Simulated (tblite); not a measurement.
**Run report: C3H16BNO2Si2, geometry relaxation (part 1 of 3)**

The run: geometry relaxation of C3H16BNO2Si2. Method and program: GFN2-xTB geometry optimisation, gas phase (tblite 0.8.0).

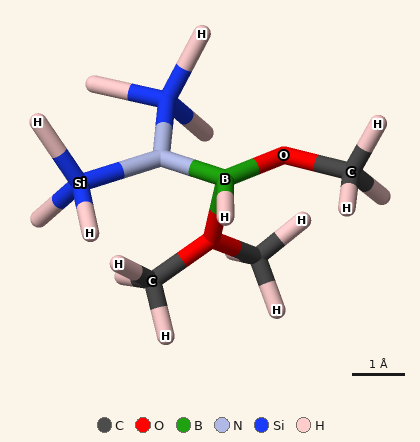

Figure 1. The starting structure (stick view, seen on its broad side). Bond lengths as drawn: B–H 1.20 Å, B–N 1.45 Å, B–O 1.34 to 1.58 Å, C–H 1.09 to 1.12 Å, C–O 1.38 to 1.43 Å, H–Si 1.49 to 1.51 Å and N–Si 1.76 Å.

### Input file
```
{"job": {"kind": "relax", "xc": "GFN2-xTB", "basis": "xTB"}, "charge": 0, "multiplicity": 1}
C      2.870800    -0.241600     0.242600
O      1.502300     0.179300     0.282600
B      0.507300    -0.555000    -0.232300
N     -0.828900    -0.003700    -0.123900
Si    -2.240200    -0.858400    -0.730600
Si    -1.007200     1.520500     0.746500
H      2.967100    -1.182000    -0.307400
H      3.257800    -0.352000     1.274300
H      3.460500     0.530700    -0.261700
H      0.705100    -1.597900    -0.798600
H     -2.989500     0.028300    -1.692300
H     -1.790100    -2.087800    -1.456100
H     -3.178500    -1.231800     0.381200
H     -0.516600     1.417900     2.156300
H     -0.281900     2.638100     0.053500
H     -2.467100     1.831200     0.778600
O      0.348400     0.259800    -1.581100
C      1.191300     1.288000    -1.949700
C     -0.641400    -0.008100    -2.524100
H      1.937900     1.436400    -1.130700
H      1.731400     1.093700    -2.881600
H      0.638200     2.254700    -2.083100
H     -1.284900     0.877900    -2.679100
H     -1.266900    -0.859200    -2.163000
H     -0.201500    -0.299500    -3.504800
```

The first line tells a small driver script what to run in tblite; the rest is the geometry in Å.

Machine: 1 CPU thread, shared host.

Run as:
```bash
OMP_NUM_THREADS=1 python <driver script> task.json out
```

### The program's output
```
step      E/eV     max force
  0    -823.54942    8.664
  1    -825.17521    2.774
  2    -825.85300    1.550
  3    -826.35637    1.484
  4    -826.66343    1.193
  5    -826.89420    1.332
  6    -827.14706    1.413
  7    -827.37754    1.116
  8    -827.59090    1.262
  9    -827.77280    0.868
 10    -827.85434    0.524
 11    -827.92127    0.524
 12    -827.98915    0.513
 13    -828.04017    0.440
 14    -828.08419    0.407
 15    -828.11919    0.407
 16    -828.14506    0.325
 17    -828.16506    0.301
 18    -828.17977    0.229
 19    -828.19039    0.189
 20    -828.19784    0.184
 21    -828.20358    0.184
 22    -828.20898    0.167
 23    -828.21378    0.158
 24    -828.21796    0.141
 25    -828.22199    0.147
 26    -828.22611    0.121
 27    -828.22992    0.131
 28    -828.23300    0.108
 29    -828.23567    0.157
 30    -828.23874    0.162
 31    -828.24260    0.160
 32    -828.24683    0.163
 33    -828.25089    0.136
 34    -828.25460    0.165
 35    -828.25799    0.137
 36    -828.26097    0.109
 37    -828.26345    0.099
 38    -828.26572    0.126
 39    -828.26807    0.146
 40    -828.27031    0.113
 41    -828.27199    0.071
 42    -828.27302    0.053
 43    -828.27372    0.053
 44    -828.27438    0.054
 45    -828.27501    0.041
 46    -828.27554    0.044
 47    -828.27600    0.058
 48    -828.27651    0.062
 49    -828.27715    0.052
 50    -828.27785    0.050
 51    -828.27847    0.048
 52    -828.27903    0.057
 53    -828.27966    0.059
 54    -828.28039    0.061
 55    -828.28106    0.050
 56    -828.28155    0.050
 57    -828.28192    0.045
 58    -828.28227    0.041
 59    -828.28266    0.039
 60    -828.28306    0.044
 61    -828.28353    0.058
 62    -828.28412    0.062
 63    -828.28479    0.053
 64    -828.28540    0.046
 65    -828.28588    0.043
 66    -828.28634    0.038
 67    -828.28678    0.048
 68    -828.28717    0.043
 69    -828.28749    0.037
 70    -828.28782    0.036
 71    -828.28828    0.038
 72    -828.28878    0.036
 73    -828.28920    0.039
 74    -828.28959    0.040
 75    -828.29005    0.044
 76    -828.29069    0.058
 77    -828.29135    0.063
 78    -828.29186    0.054
 79    -828.29226    0.055
 80    -828.29276    0.045
 81    -828.29356    0.057
 82    -828.29417    0.060
 83    -828.29457    0.053
 84    -828.29488    0.042
 85    -828.29526    0.037
 86    -828.29570    0.045
 87    -828.29610    0.063
 88    -828.29642    0.048
 89    -828.29674    0.045
 90    -828.29714    0.047
 91    -828.29761    0.035
 92    -828.29788    0.038
 93    -828.29820    0.039
 94    -828.29857    0.047
 95    -828.29897    0.044
 96    -828.29926    0.033
 97    -828.29946    0.031
 98    -828.29968    0.034
 99    -828.30000    0.049
100    -828.30039    0.054
101    -828.30083    0.044
102    -828.30136    0.053
103    -828.30188    0.049
104    -828.30267    0.062
105    -828.30357    0.059
106    -828.30430    0.055
107    -828.30484    0.054
108    -828.30529    0.058
109    -828.30551    0.074
110    -828.30596    0.042
111    -828.30619    0.039
112    -828.30646    0.028
113    -828.30659    0.027
114    -828.30678    0.023
115    -828.30689    0.023
116    -828.30705    0.022
117    -828.30720    0.027
118    -828.30737    0.030
119    -828.30754    0.030
120    -828.30772    0.030
121    -828.30793    0.031
122    -828.30814    0.024
123    -828.30828    0.038
124    -828.30845    0.034
125    -828.30860    0.032
126    -828.30896    0.040
127    -828.30926    0.045
128    -828.30982    0.060
129    -828.31027    0.048
130    -828.31047    0.095
131    -828.31112    0.037
132    -828.31167    0.041
133    -828.31285    0.053
134    -828.31351    0.052
135    -828.31458    0.076
136    -828.31213    0.228
137    -828.31582    0.087
138    -828.31667    0.061
139    -828.31919    0.099
140    -828.32097    0.141
141    -828.32271    0.060
142    -828.32323    0.067
143    -828.32401    0.080
144    -828.32466    0.079
145    -828.32541    0.053
146    -828.32587    0.078
147    -828.32644    0.065
148    -828.32691    0.111
149    -828.32739    0.083
150    -828.32807    0.045
151    -828.32855    0.053
152    -828.32906    0.055
153    -828.32960    0.065
154    -828.33002    0.041
155    -828.33023    0.046
156    -828.33046    0.031
157    -828.33071    0.044
158    -828.33117    0.048
159    -828.33157    0.045
160    -828.33215    0.050
161    -828.33274    0.053
162    -828.33330    0.056
163    -828.33381    0.057
164    -828.33418    0.078
165    -828.33463    0.075
166    -828.33512    0.032
167    -828.33547    0.025
168    -828.33569    0.026
169    -828.33594    0.031
170    -828.33614    0.033
171    -828.33630    0.028
172    -828.33646    0.023
173    -828.33664    0.022
174    -828.33683    0.025
175    -828.33699    0.024
176    -828.33714    0.022
177    -828.33730    0.027
178    -828.33748    0.029
179    -828.33766    0.030
180    -828.33781    0.025
181    -828.33796    0.024
182    -828.33814    0.026
183    -828.33832    0.034
184    -828.33849    0.032
185    -828.33862    0.024
186    -828.33874    0.020
187    -828.33884    0.021
188    -828.33894    0.024
189    -828.33904    0.023
190    -828.33914    0.020
191    -828.33923    0.018
192    -828.33930    0.016
193    -828.33936    0.014
194    -828.33941    0.012
195    -828.33946    0.012
196    -828.33950    0.010
197    -828.33952    0.010
198    -828.33955    0.012
199    -828.33960    0.013
200    -828.33966    0.018
201    -828.33973    0.020
202    -828.33981    0.019
203    -828.33990    0.022
204    -828.33999    0.022
205    -828.34008    0.020
206    -828.34017    0.019
207    -828.34028    0.030
208    -828.34040    0.031
209    -828.34056    0.034
210    -828.34071    0.024
211    -828.34082    0.025
212    -828.34093    0.020
213    -828.34104    0.022
214    -828.34119    0.023
215    -828.34133    0.025
216    -828.34146    0.025
217    -828.34156    0.018
218    -828.34164    0.017
219    -828.34170    0.015
220    -828.34174    0.015
221    -828.34178    0.015
222    -828.34182    0.012
223    -828.34186    0.014
224    -828.34191    0.014
225    -828.34196    0.016
226    -828.34201    0.018
227    -828.34207    0.015
228    -828.34214    0.014
229    -828.34219    0.013
230    -828.34225    0.014
231    -828.34231    0.018
232    -828.34238    0.017
233    -828.34245    0.015
234    -828.34252    0.016
235    -828.34256    0.012
236    -828.34259    0.011
237    -828.34261    0.009
```

### Trajectory as extended XYZ (Å, eV, eV/Å), 19 of the 238 frames kept, from step=0 to step=237
```
25
Properties=species:S:1:pos:R:3:forces:R:3 step=0 energy=-823.54942
C     2.8708   -0.2416    0.2426   -0.5600   0.1350   0.4800
O     1.5023    0.1793    0.2826    2.3620  -0.1160   2.5490
B     0.5073   -0.5550   -0.2323   -0.4370  -0.8300  -1.6490
N    -0.8289   -0.0037   -0.1239   -6.0350  -0.9710   6.1400
Si   -2.2402   -0.8584   -0.7306   -1.2070   0.0880   2.5700
Si   -1.0072    1.5205    0.7465   -0.0370  -0.5580   0.3380
H     2.9671   -1.1820   -0.3074    0.0310   0.0340   0.1380
H     3.2578   -0.3520    1.2743   -0.2100  -0.0620  -0.4060
H     3.4605    0.5307   -0.2617    0.0690  -0.0650   0.0550
H     0.7051   -1.5979   -0.7986   -0.0400  -0.6920   1.1250
H    -2.9895    0.0283   -1.6923   -0.2230  -0.3590   0.6750
H    -1.7901   -2.0878   -1.4561   -0.6740  -0.6390   0.8720
H    -3.1785   -1.2318    0.3812    0.3650   0.0580  -0.4980
H    -0.5166    1.4179    2.1563   -0.0680   0.0410  -0.5110
H    -0.2819    2.6381    0.0535   -0.2500  -0.3550   0.2120
H    -2.4671    1.8312    0.7786    0.4310  -0.0860  -0.1410
O     0.3484    0.2598   -1.5811    3.0620   1.9790  -6.7920
C     1.1913    1.2880   -1.9497    1.1950   1.7730  -0.5010
C    -0.6414   -0.0081   -2.5241    0.3580  -0.1000  -1.8860
H     1.9379    1.4364   -1.1307   -0.8050   0.0730  -0.8660
H     1.7314    1.0937   -2.8816    0.1520  -0.0900  -0.2600
H     0.6382    2.2547   -2.0831    0.2260  -0.6240   0.0710
H    -1.2849    0.8779   -2.6791    0.3470  -0.2460  -0.0390
H    -1.2669   -0.8592   -2.1630    1.9150   1.4020  -1.8960
H    -0.2015   -0.2995   -3.5048    0.0340   0.2080   0.2200
25
Properties=species:S:1:pos:R:3:forces:R:3 step=13 energy=-828.04017
C     2.7669   -0.2897    0.3467   -0.4050  -0.0170   0.0670
O     1.4081    0.0785    0.5214   -0.1840  -0.2270  -0.1140
B     0.3565   -0.6582    0.0460    0.1320  -0.2130  -0.0790
N    -0.9773   -0.1525    0.2327    0.1440  -0.2350   0.0900
Si   -2.4327   -0.9872   -0.2781    0.2800   0.0880  -0.0280
Si   -1.0519    1.4530    0.9344    0.1450  -0.2370  -0.2780
H     2.8442   -1.2152   -0.2347    0.0200   0.1180   0.0480
H     3.2341   -0.4384    1.3300   -0.1240   0.0450  -0.1230
H     3.2977    0.5159   -0.1823   -0.1030  -0.2010   0.1620
H     0.5340   -1.7425   -0.4398   -0.0750   0.3580   0.2450
H    -3.1040   -0.1373   -1.2540   -0.1380   0.2140  -0.1320
H    -2.0994   -2.2244   -0.9713    0.1580  -0.1610   0.0340
H    -3.4208   -1.3049    0.7629    0.2460   0.1040   0.1910
H    -0.4699    1.4497    2.2679   -0.0850  -0.0110   0.1370
H    -0.3542    2.3948    0.0770    0.2470   0.2060  -0.1080
H    -2.4540    1.8270    0.8127   -0.2570   0.0180   0.2390
O     0.7591    0.2410   -2.2453   -0.0750   0.2830   0.0170
C     1.3737    1.5151   -2.2703   -0.0530  -0.1530  -0.0440
C    -0.3790    0.0963   -3.0596    0.0850   0.0450  -0.0290
H     1.9392    1.6021   -1.3421   -0.0940   0.0290  -0.1250
H     2.0653    1.5907   -3.1203   -0.1020   0.0800  -0.0410
H     0.6432    2.3353   -2.3079    0.0400  -0.1810  -0.0730
H    -1.0698    0.9415   -2.9706    0.0190   0.0130   0.1650
H    -0.8782   -0.8132   -2.7254    0.0550   0.0740  -0.0750
H    -0.1073    0.0022   -4.1146    0.1230  -0.0380  -0.1490
25
Properties=species:S:1:pos:R:3:forces:R:3 step=26 energy=-828.22611
C     2.6535   -0.3240    0.4155   -0.0030  -0.0320   0.0120
O     1.3063    0.0219    0.5647   -0.0280   0.1010   0.0610
B     0.2930   -0.7612    0.1465   -0.0320   0.0500  -0.0090
N    -1.0014   -0.2054    0.2910   -0.0730   0.0550   0.0660
Si   -2.4603   -1.0175   -0.1759   -0.0050  -0.0420  -0.0600
Si   -1.0277    1.4171    0.9484   -0.0030   0.0690   0.0250
H     2.7535   -1.2331   -0.1776    0.0700  -0.0680  -0.0580
H     3.1070   -0.4854    1.3967    0.0090   0.0330   0.0660
H     3.1734    0.4921   -0.0919    0.0660  -0.0170   0.0460
H     0.4647   -1.8434   -0.2766    0.0100  -0.0800  -0.0390
H    -3.1561   -0.1602   -1.1488   -0.0280  -0.0620   0.0350
H    -2.0966   -2.2936   -0.7939   -0.0420   0.0140   0.0100
H    -3.2827   -1.2374    1.0220    0.0000   0.0060  -0.0400
H    -0.5115    1.4445    2.3174    0.0370  -0.0540  -0.0190
H    -0.2890    2.3310    0.0770    0.0020   0.0040   0.0130
H    -2.4484    1.8024    0.9656    0.0580  -0.0130  -0.0130
O     0.8699    0.2895   -2.4390   -0.0540   0.0000   0.0760
C     1.4034    1.5897   -2.4162   -0.0140  -0.0530  -0.0200
C    -0.2643    0.1501   -3.2516   -0.0050   0.0230  -0.0090
H     1.9478    1.6876   -1.4801    0.0450   0.0420  -0.0280
H     2.0840    1.7519   -3.2590    0.0240   0.0400  -0.0830
H     0.6133    2.3464   -2.4464   -0.0160   0.0280   0.0120
H    -0.9823    0.9543   -3.0607   -0.1040  -0.0140   0.0580
H    -0.7148   -0.8061   -2.9938   -0.0040  -0.0080  -0.0290
H    -0.0111    0.1681   -4.3178    0.0910  -0.0230  -0.0740
25
Properties=species:S:1:pos:R:3:forces:R:3 step=40 energy=-828.27031
C     2.6297   -0.3484    0.5003    0.0200  -0.0360   0.0250
O     1.2806    0.0257    0.5800    0.0350  -0.0950  -0.0500
B     0.2653   -0.7639    0.1670   -0.0100  -0.0050   0.0130
N    -1.0288   -0.2041    0.3143    0.0190  -0.0100  -0.0580
Si   -2.4829   -1.0393   -0.1328   -0.0440   0.0100   0.0570
Si   -0.9932    1.4170    0.9800    0.0090  -0.0150   0.0160
H     2.7585   -1.2588   -0.0928   -0.0290   0.0500  -0.0120
H     3.0216   -0.5316    1.5067   -0.0180   0.0520   0.0090
H     3.2037    0.4615    0.0383   -0.0540  -0.0370   0.0450
H     0.4253   -1.8616   -0.2343    0.0490   0.0490  -0.0120
H    -3.2447   -0.2478   -1.1081    0.0390   0.0390  -0.0020
H    -2.1387   -2.3308   -0.7266    0.0190   0.0040   0.0060
H    -3.2841   -1.2353    1.0834   -0.0050  -0.0070  -0.0150
H    -0.4297    1.3667    2.3290   -0.0080   0.0200   0.0090
H    -0.2438    2.3291    0.1162   -0.0040  -0.0140  -0.0060
H    -2.3995    1.8361    1.0271    0.0010   0.0010   0.0040
O     0.8346    0.3597   -2.4355   -0.0530   0.0040  -0.0360
C     1.3879    1.6461   -2.5138    0.0310   0.0490   0.0030
C    -0.2283    0.1712   -3.3312   -0.0320  -0.0090  -0.0540
H     2.0329    1.7627   -1.6463    0.0430   0.0050  -0.0170
H     1.9786    1.7691   -3.4339   -0.0510   0.0160   0.0270
H     0.6113    2.4215   -2.4845    0.0150  -0.0320  -0.0070
H    -1.0414    0.8852   -3.1380    0.0310  -0.0550   0.0020
H    -0.5937   -0.8425   -3.1749    0.0060   0.0390  -0.0070
H     0.1026    0.2916   -4.3741   -0.0100  -0.0250   0.0590
```

Timing: the GFN2-xTB geometry optimisation behind this (25 atoms in its input) took 3.2 s of wall time on one thread of AMD EPYC 9R45. The machine was shared with other jobs, which can slow a run.
